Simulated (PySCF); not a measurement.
The calculation's input:

```
{"job": {"kind": "nmr", "xc": "PBE0", "basis": "pcSseg-1"}, "charge": 0, "multiplicity": 1}
C      2.222362    -0.467934     0.552460
Si     1.218140     0.887363    -0.310799
C     -0.276704     0.115751    -1.208530
Si    -1.581245    -0.699971    -0.114738
N     -2.229288     0.486402     0.941204
F     -0.917370    -1.771986     0.894769
H      2.633559    -1.171371    -0.166665
H      3.052873    -0.051298     1.114581
H      1.602402    -1.031418     1.242562
H      0.771539     1.902596     0.652454
H      2.055246     1.548800    -1.329825
H      0.090231    -0.624671    -1.918810
H     -0.758709     0.887791    -1.806330
H     -2.526232    -1.530104    -0.862878
H     -2.605126     1.339019     0.565238
H     -2.759276     0.189977     1.743897
```

Run with:

```sh
OMP_NUM_THREADS=1 python probes_run.py task.json out
```

Geometry: GFN2-xTB.

All numbers below come from PBE0/pcSseg-1, SCF density, gas phase, non-relativistic (PySCF 2.14.0).

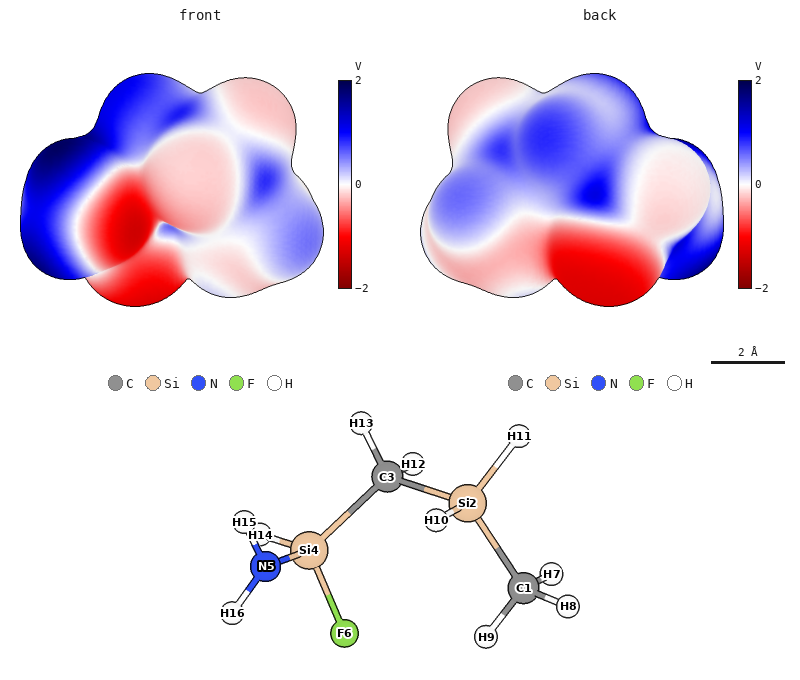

C₂H₁₀FNSi₂. The electrostatic potential painted on the density surface at 0.002 e/bohr³, seen from the front and from behind; red is negative and blue positive. The bare structure is drawn below in the same view.

### Describe the electrostatic potential map.

The most negative region (about −1.3 V) lies over N5, the most positive (about +1.8 V) over H15. N5 is a likely acceptor of a hydrogen bond.

### How polar is the molecule by this calculation?

Its dipole moment is 2.07 D.

The PBE0/pcSseg-1 NMR shielding run behind this (16 atoms in its input) needed 29 s on one thread of Arm Neoverse V1, with a peak memory of 0.93 GiB. The host was shared with other jobs, which can slow a run.
